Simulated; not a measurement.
# (AlN)1(ZnO)3 [0001] superlattice, started as wurtzite: phonons and vibrational spectra, part 2 of 2

How does (AlN)1(ZnO)3 [0001] superlattice, started as wurtzite vibrate, and is this structure a minimum?

DFT PBE, scalar-relativistic, plane waves, PAW.

So far. Step 4 (Relaxing to small forces for the phonons): The largest force component left is 0.30 meV/Å and the pressure is 0.000 GPa, within the tolerances set. The cell now holds 12.12 Å³/atom. The relaxed cell has a = 3.268, c = 10.484 Å (conventional setting).

The structure was built from a prototype and need not be the compound's stable phase.

## (5) Zone-centre response (continued)

Patterns of degenerate modes are one choice out of their space. Modes at Γ, with each element's share of the kinetic energy:

```csv
mode,frequency (cm⁻¹),symmetry,Al %,N %,O %,Zn %
1,0.0,acoustic,9,5,17,69
2,0.0,acoustic,9,5,17,69
3,0.0,acoustic,9,5,17,69
4,71.7,E,4,7,10,79
5,71.7,E,4,7,10,79
6,80.4,E,8,0,19,73
7,80.4,E,8,0,19,73
8,121.2,E,47,3,22,29
9,121.2,E,47,3,22,29
10,144.6,A1,9,6,7,78
11,160.0,A1,4,1,7,89
12,218.3,A1,5,3,56,36
13,299.0,A1,24,6,50,20
14,318.6,E,32,0,68,0
15,318.6,E,32,0,68,0
16,391.3,A1,0,0,94,6
17,445.9,E,0,78,6,16
18,445.9,E,0,78,6,16
19,459.0,E,0,7,76,18
20,459.0,E,0,7,76,18
21,473.0,E,0,0,83,17
22,473.0,E,0,0,83,17
23,477.8,A1,19,10,70,1
24,806.9,A1,30,69,0,0
```

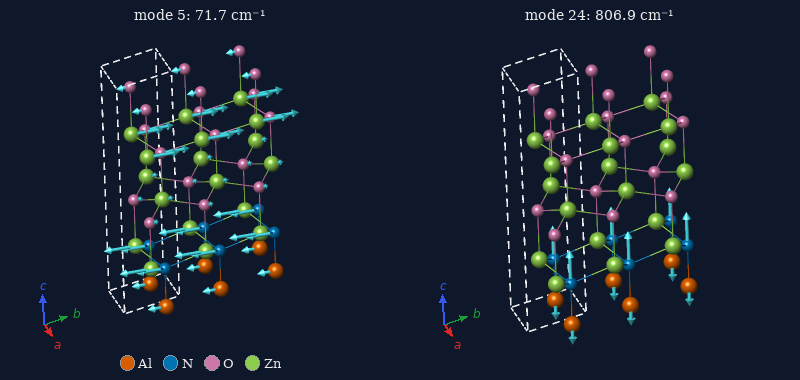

Displacement patterns of modes 5 and 24 at Γ; arrows are exaggerated. 2×3×1 cells are drawn.

Before it was imposed, the acoustic sum rule was missed by 0.0021 eV/Å². Small misses are needed for a sound result but don't prove that mesh and cutoff are converged. The lowest optical mode is real, 71.7 cm⁻¹.

## (6) Isotope substitution, element N, natural mass 14.007 amu

An isotope changes the mass and not the force constants, so no new electronic calculation is needed; the shifts show which modes move this element.

The same force constants with the mass of N changed from 14.007 to 15.000 u (phonopy, no LO-TO term). Both lists are sorted by frequency; levels can cross, so a row need not hold one and the same mode. Modes under 3 cm⁻¹ are left out. Isotope shifts, by row:

```csv
q,rank,natural mass (cm⁻¹),changed mass (cm⁻¹)
0 0 0,4,71.7,71.52
0 0 0,5,71.7,71.52
0 0 0,6,80.4,80.39
0 0 0,7,80.4,80.39
0 0 0,8,121.2,121.1
0 0 0,9,121.2,121.1
0 0 0,10,144.6,144.2
0 0 0,11,160,159.9
0 0 0,12,218.3,218
0 0 0,13,299,298.4
0 0 0,14,318.6,318.6
0 0 0,15,318.6,318.6
0 0 0,16,391.3,391.3
0 0 0,17,445.9,433.7
0 0 0,18,445.9,433.7
0 0 0,19,459,458.4
0 0 0,20,459,458.4
0 0 0,21,473,472.9
0 0 0,22,473,472.9
0 0 0,23,477.8,476.2
0 0 0,24,806.9,788.4
```

A mode of this element alone would shift by -3.37 %. The highest zone-centre frequency without the field goes from 806.9 to 788.4 cm⁻¹ (-2.3 %). The product of the frequency ratios over all optical modes at Γ is 0.907; the product rule, (m/m′)^(3k/2) (M′/M)^(3/2) with k = 1 such atoms and M the mass of the cell, gives 0.907.

## (7) Another isotope, element O, natural mass 15.999 amu

The same for O, from 16.00 to 18.00 u.

The same force constants with the mass of O changed from 15.999 to 17.999 u (phonopy, no LO-TO term). Both lists are sorted by frequency; levels can cross, so a row need not hold one and the same mode. Modes under 3 cm⁻¹ are left out. Isotope shifts, by row:

```
    q  rank  natural mass (cm⁻¹)  changed mass (cm⁻¹)
0 0 0     4                 71.7                71.26
0 0 0     5                 71.7                71.26
0 0 0     6                 80.4                79.46
0 0 0     7                 80.4                79.46
0 0 0     8                121.2                119.6
0 0 0     9                121.2                119.6
0 0 0    10                144.6                143.9
0 0 0    11                  160                159.3
0 0 0    12                218.3                  211
0 0 0    13                  299                290.4
0 0 0    14                318.6                306.5
0 0 0    15                318.6                306.5
0 0 0    16                391.3                370.4
0 0 0    17                445.9                435.7
0 0 0    18                445.9                435.7
0 0 0    19                  459                447.3
0 0 0    20                  459                447.3
0 0 0    21                  473                451.2
0 0 0    22                  473                451.2
0 0 0    23                477.8                459.2
0 0 0    24                806.9                806.7
```

A mode of this element alone would shift by -5.72 %. The highest zone-centre frequency without the field goes from 806.9 to 806.7 cm⁻¹ (-0.0 %). The product of the frequency ratios over all optical modes at Γ is 0.607; the product rule, (m/m′)^(3k/2) (M′/M)^(3/2) with k = 3 such atoms and M the mass of the cell, gives 0.607.

## (8) Another isotope, element Zn, natural mass 65.38 amu

The same for Zn, from 65.38 to 67.92 u.

The same force constants with the mass of Zn changed from 65.380 to 67.925 u (phonopy, no LO-TO term). Both lists are sorted by frequency; levels can cross, so a row need not hold one and the same mode. Modes under 3 cm⁻¹ are left out. Isotope shifts, by row:

```
    q  rank  natural mass (cm⁻¹)  changed mass (cm⁻¹)
0 0 0     4                 71.7                70.62
0 0 0     5                 71.7                70.62
0 0 0     6                 80.4                79.28
0 0 0     7                 80.4                79.28
0 0 0     8                121.2                120.6
0 0 0     9                121.2                120.6
0 0 0    10                144.6                142.4
0 0 0    11                  160                157.3
0 0 0    12                218.3                216.8
0 0 0    13                  299                297.9
0 0 0    14                318.6                318.6
0 0 0    15                318.6                318.6
0 0 0    16                391.3                390.9
0 0 0    17                445.9                444.5
0 0 0    18                445.9                444.5
0 0 0    19                  459                457.4
0 0 0    20                  459                457.4
0 0 0    21                  473                471.5
0 0 0    22                  473                471.5
0 0 0    23                477.8                477.7
0 0 0    24                806.9                806.9
```

A mode of this element alone would shift by -1.89 %. The highest zone-centre frequency without the field goes from 806.9 to 806.9 cm⁻¹ (-0.0 %). The product of the frequency ratios over all optical modes at Γ is 0.876; the product rule, (m/m′)^(3k/2) (M′/M)^(3/2) with k = 3 such atoms and M the mass of the cell, gives 0.876.

## (9) Summary of results

| Quantity | Value |
| --- | --- |
| space group after relaxation (within 0.01 Å) | P3m1 |
| volume per atom | 12.1 Å³ |
| electronic character | no gap on this mesh |
| highest optical mode at the zone centre (no LO-TO term) | 807 cm⁻¹ |
| lowest optical zone-centre mode | 71.7 cm⁻¹ |
| imaginary modes at Γ (the only wavevector solved) | none |

What this shows: The structure is stable against zone-centre distortions, since no mode there is imaginary; other wavevectors were not solved, so zone-boundary instabilities are untested. The optical modes at Γ span 72 to 807 cm⁻¹. No dispersion was computed. The highest mode in this list at Γ, 806.9 cm⁻¹, has its largest share on N (69 % of the kinetic energy). With no gap, or one that is small against the smearing, the frequencies hang on the k mesh and the smearing, most of all near Kohn anomalies. A semilocal functional can close a gap that the real compound would have, so the metallic treatment may be an artefact of the level. The starting cell was built on a prototype and not taken from a measurement, so the phase need not exist. These are harmonic frequencies at zero temperature: anharmonic shifts, linewidths and thermal expansion are left out.

The run (DFPT phonons, PBE, AlZn3NO3, 8 atoms, k-mesh 12×12×4, cutoff 420 eV) took 2.7 min on 8 threads of Intel Xeon Platinum 8175M at 2.50GHz (Skylake/Cascade Lake), shared host.

[Logs are printed without paths, hosts, clocks, repeated set-up lines and the standing remarks that a program may print on its own settings, such as how far it seeks lower states.]

[Hosts, paths, dates, database ids (printed as entryN), source tags and the programs' standing remarks are cut or masked in the printed files.]
